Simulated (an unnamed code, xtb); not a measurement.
# Ligand exchange: C2H7AlO + B(CH3)2(SH) → C2H7AlS + B(CH3)2(OH)

Species: C2H7AlO `C[CH2][AlH][OH]`, singlet; B(CH3)2(SH), singlet; C2H7AlS `C[CH2][AlH][SH]`, singlet; B(CH3)2(OH), singlet. The partners trade OH for SH: Al–OH and B–SH bonds give way to Al–SH and B–OH.

Shapes, held fixed at every level: PBE0-D4/def2-TZVP. Flexible molecules stand in one conformer, not always the lowest. Programs: unnamed code, xtb 6.7.1. The zero-point and thermal change to 298 K, harmonic and unscaled (PBE0-D4/def2-TZVP), is +2.7 kJ/mol.

| level | kind | ΔH(298 K) (kJ/mol) | less CCSD(T)/CBS estimate | core time (sum over the molecules) |
| --- | --- | --- | --- | --- |
| GFN0-xTB | semi-empirical | -207.8 | -178.3 | – |
| HF/def2-TZVPP | Hartree–Fock | -37.9 | -8.4 | – |
| PBE-D4/def2-TZVPP | GGA | -30.9 | -1.4 | 32 s |
| BHLYP-D4/def2-TZVPP | global hybrid | -32.7 | -3.2 | 37 s |
| PBE0-D4/def2-TZVPP | global hybrid | -33.7 | -4.2 | 36 s |
| wB97M-V/def2-TZVPP | range-separated hybrid | -32.5 | -3.0 | 2.3 min |
| CCSD(T)/def2-SVP | coupled cluster or CI | -40.9 | -11.4 | 40 s |
| CCSD(T)/def2-TZVPP | coupled cluster or CI | -30.3 | -0.8 | 16 min |
| CCSD(T)/CBS estimate | coupled cluster or CI | -29.5 | 0.0 | 21 min |

The highest level, CCSD(T)/CBS estimate, gives ΔH(298 K) = -29.5 kJ/mol; the levels span -207.8 to -29.5. GFN0-xTB strays far from the other rows. The column of differences is taken from that level and isn't an error. No measured value is set beside it here. The CBS estimate extrapolates MP2 from def2-TZVPP and def2-QZVPP and adds CCSD(T) − MP2 in the triple-zeta set, cores frozen. Core time is wall time times threads, on shared x86 and Arm servers, and rough.

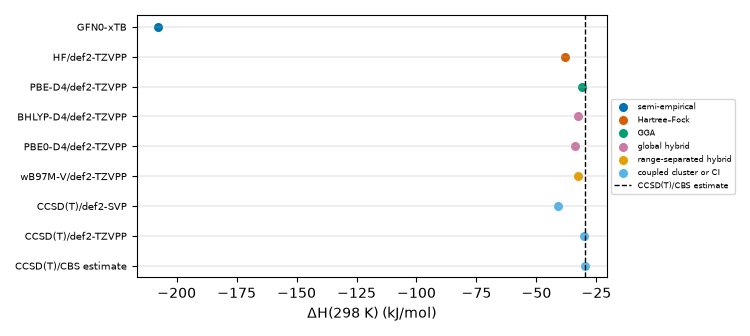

The values of the table, level by level.

Timing: runs on 1 to 2 threads of various AMD EPYC, Arm Neoverse and Intel Xeon processors (where recorded). For example: PBE0-D4/def2-TZVP vibrational analysis in the unnamed code (4 runs, 11 atoms), 1.8 to 6.4 min each on 2 threads. Some hosts were shared, and the unnamed code was a development build.
